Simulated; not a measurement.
# Layer-resolved density of states of Co(0001)

The density of states of Co(0001), projected onto the atoms of each layer (PBE, 18 × 18 k-points in the plane). Symbols along the top name the layers, the dashed line is the Fermi level. The brightest or darkest 1 % of values share one colour.

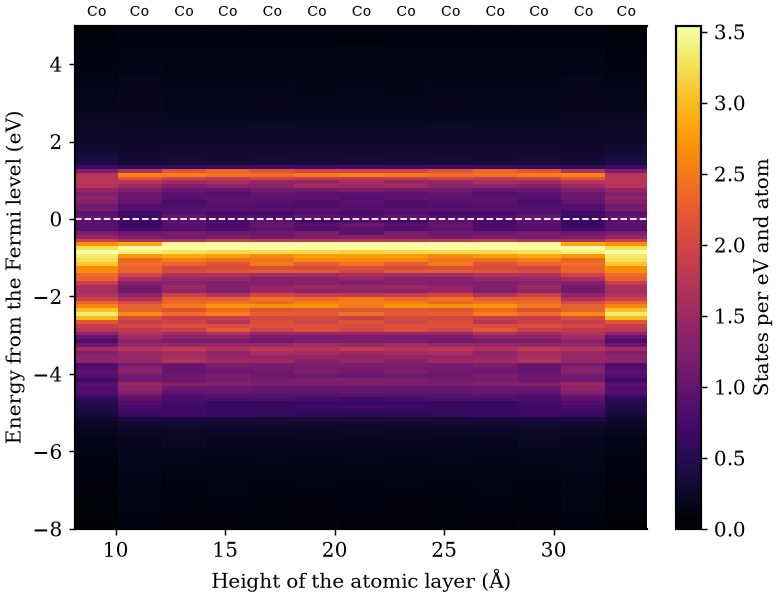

Within 1 eV of the Fermi level the lowest layer holds 1.66 states per eV and atom, the topmost 1.66 and the middle one 1.52. Of the filled states down to −8 eV, those at the surface spread less (root-mean-square width 1.40 eV) than those in the middle (1.54 eV), as atoms with fewer neighbours have narrower bands.

Values given without a source come from calculations.

Cost of the run (SCF, bands and DOS, PBE, spin-polarised, Co, 13 atoms, k-mesh 18×18×1, cutoff 420 eV): 8.2 min of wall time on 4 threads of Arm Neoverse V1, shared host.
